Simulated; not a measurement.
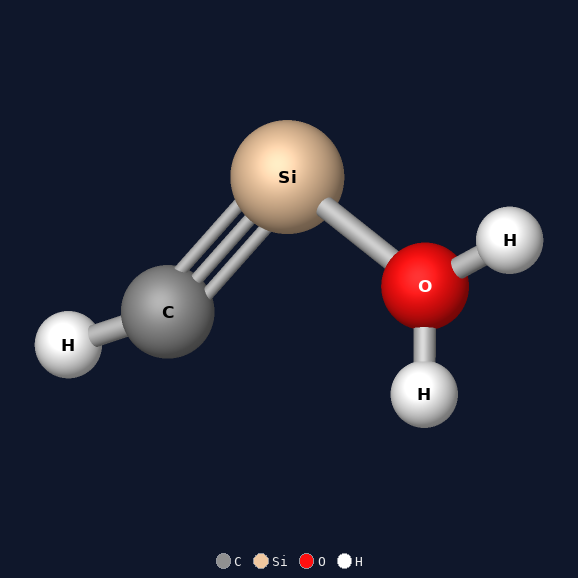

Charge +1, singlet. Computed geometry: PBE0-D4/def2-TZVP optimisation. No frequency run is at hand to confirm it as a minimum. Method: RKS PBE0-D4/def2-TZVPP.

Predict the main results.

The species is CH3OSi(+) (`C#[Si][OH2+]`).
- HOMO energy (Kohn–Sham orbital): −12.44 eV
- LUMO energy (Kohn–Sham orbital): −9.88 eV
- HOMO–LUMO gap: 2.56 eV

Cost: the PBE0-D4/def2-TZVPP run behind this (6 atoms in its input) took 1.9 s of wall time on 2 threads of Arm Neoverse V1. The host was shared, and the program was a development build.
